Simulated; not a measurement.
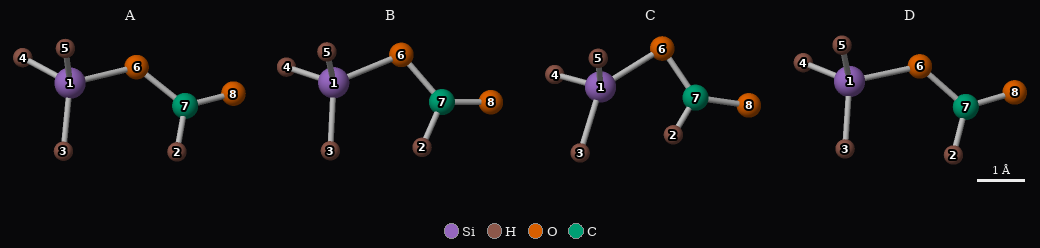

4 geometries from one relaxation of CH$_{4}$O$_{2}$Si (started from a transition state, displaced along its imaginary mode), in shuffled order. The picture is a ball-and-stick view, seen at a tilt.

All numbers below come from RKS PBE0-D4/def2-TZVP. Settings: force threshold 0.005 eV/Å; at most 200 steps.

> Order the frames from highest to lowest energy.

C, B, A, D. They are steps 0, 2, 4, 16, at +63.9 kcal/mol, +8.69 kcal/mol, +1.14 kcal/mol relative to the last. H2 moves most after the best rigid fit: 0.62 Å. By element the largest moves are H 0.62 Å, O 0.39 Å, C 0.33 Å, Si 0.30 Å. Near-neighbour distances that change, for instance: Si1–H2 1.909 → 2.806 Å, Si1–C7 2.136 → 2.703 Å, H2–C7 0.961 → 1.106 Å, C7–O8 1.288 → 1.188 Å. Bond angles that change, for instance: Si1–O6–C7 92.6° → 127.3°, H3–Si1–O6 141.2° → 108.6°, H3–Si1–H5 94.7° → 110.7°. After 13 accepted moves (16 points after the start) the energy has fallen by 63.9 kcal/mol. Largest force component: 9.3 eV/Å at the start, 0.0015 eV/Å at the end. The line search rejected the trial steps at points 8, 9, 12 of the run, counted from 0.

Run time: the PBE0-D4/def2-TZVP run behind this (8 atoms in its input) took 48 s of wall time on 2 threads of Arm Neoverse V1. Launch command: `dft run in.yaml --threads 2 --pin off --events-out ev --progress --plain --max-ram 4352MiB`. The host was shared, so the time is rough. The program was a development build.
